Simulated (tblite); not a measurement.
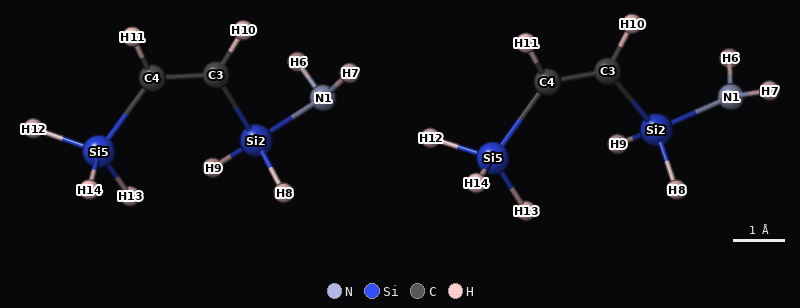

Two geometries of C₂H₉NSi₂, drawn at one scale. One is the start of a relaxation, the other its converged end. Style: ball-and-stick. Shown at a tilt.

Computed with GFN2-xTB geometry optimisation, gas phase in tblite. 

### Which geometry has the lower energy?

The right one is the relaxed one. The largest move after the best rigid fit is that of H6, 0.64 Å. Largest moves by element: H 0.64 Å, Si 0.31 Å, C 0.22 Å, N 0.19 Å. Among the contacts that change: Si2–Si5 3.304 → 3.625 Å, N1–Si2 1.820 → 1.726 Å, Si2–C3 1.837 → 1.892 Å, N1–H6 1.054 → 1.007 Å. Bond angles that change, for instance: Si2–N1–H6 104.2° → 119.1°, N1–Si2–C3 104.8° → 114.2°, C3–C4–Si5 121.3° → 127.8°. Among other motions, groups turn about Si2–C3 by about 20°. After 81 geometry steps the energy has fallen by 50.4 kJ/mol. Cost: 0.64 s on 1 thread of Intel(R) Xeon(R) Processor @ 2.70GHz (shared host).
